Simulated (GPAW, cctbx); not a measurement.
# Convergence of structure factors with the cutoff: ZnO

ZnO, hexagonal, space group P6₃mc (No. 186), a = 3.286 Å and c = 5.286 Å. Three structure factors of the conventional cell, by PBE in GPAW, with cutoffs from 300 eV to 750 eV on a 7 × 7 × 4 mesh. The geometry is the one relaxed with PBE.

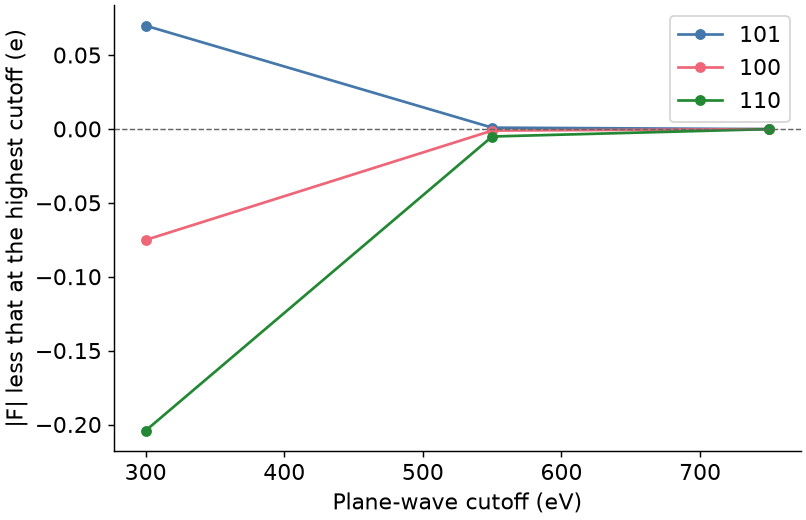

At 300 eV the worst of the three is off by 0.204 e from the last run. From 550 eV on, all three stay within 0.01 e of it. Bonding changes these structure factors by 0.34, 0.30 and 0.19 e, against which the error of the coarsest run isn't small.

Unless a measurement is named, the values are calculated.

Measured cost of the runs behind these results (ZnO), on shared hosts:

| program | run | level | atoms | k-mesh | cutoff | hardware | runs | wall time |
| --- | --- | --- | --- | --- | --- | --- | --- | --- |
| GPAW | SCF and density | PBE | 4 | 7×7×4 | 550 eV | 4 MPI ranks of Arm Neoverse V2 | 1 | 8.6 s |
| cctbx | structure factors | – | – | – | – | 1 thread of Arm Neoverse V2 | 3 | 0.24 to 0.26 s each |
| GPAW | SCF and density | PBE | 4 | 7×7×4 | 300 eV | 4 MPI ranks of Arm Neoverse V2 | 1 | 5.1 s |
| GPAW | SCF and density | PBE | 4 | 7×7×4 | 750 eV | 4 MPI ranks of Arm Neoverse V2 | 1 | 12 s |

Each time is that of one step. Some steps read the files of earlier runs, which need not all be listed here.
